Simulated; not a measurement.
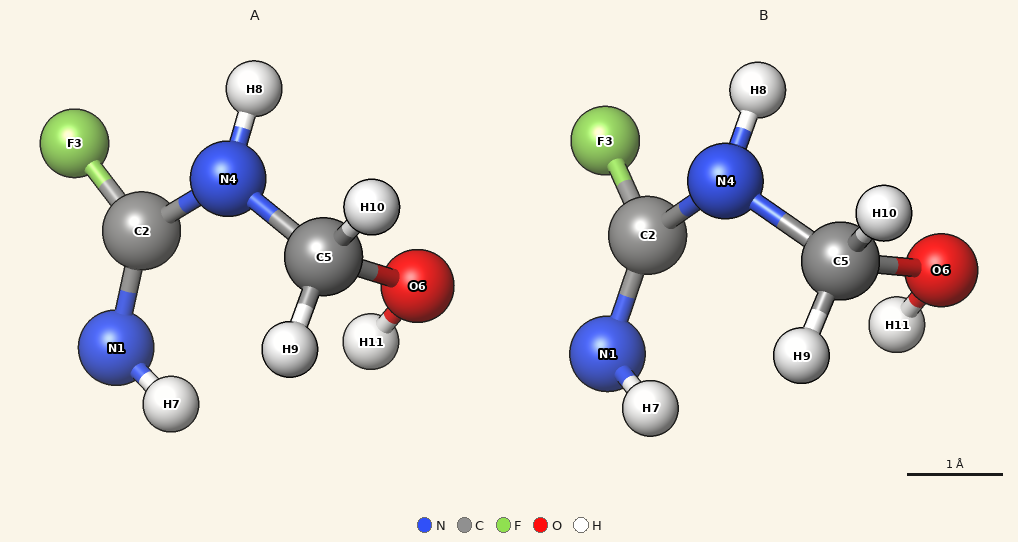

Two geometries of C2H5FN2O, drawn at one scale. One is the start of a relaxation, the other its converged end. The picture is a ball-and-stick view, seen at a tilt.

Level of theory: RKS PBE-D4/STO-3G. Set-up: no spin polarisation; force threshold 0.015 eV/Å; at most 40 steps.

Which of the two is the end point?

Structure B is the relaxed one. The run was meant to prepare an end point of a later path (torsion) calculation, from a guessed geometry; whether the relaxed structure still is that end point isn't judged here. Over 11 accepted moves (12 points after the start) the energy falls by 131.7 kJ/mol. The largest force component goes from 4.9 to 0.0072 eV/Å. The line search rejected the trial step at point 3 of the run, counted from 0. H7 moves most after the best rigid fit: 0.44 Å. By element the largest moves are H 0.44 Å, F 0.37 Å, N 0.26 Å, O 0.23 Å, C 0.10 Å. Some distances before and after: C2–N4 1.327 → 1.481 Å, N1–H7 0.977 → 1.083 Å, N4–C5 1.457 → 1.530 Å, N4–H8 0.997 → 1.066 Å. Among the angles between lasting bonds that change: C2–N4–H8 119.5° → 107.4°, N4–C5–H9 116.0° → 105.8°, N4–C5–O6 106.5° → 115.5°.

Limits of the set-up: STO-3G is a minimal basis, so the numbers are rough.

The PBE-D4/STO-3G relaxation behind this (11 atoms in its input) needed 37 s of wall time on one thread of Arm Neoverse V1, with a peak memory of 0.14 GiB. Command: `dft run input.yaml --threads 1 --pin off --max-ram 2048MiB --backend cpu --events-out ev --progress --plain --runs-dir out`. The host was shared with other jobs. The program was a development build.
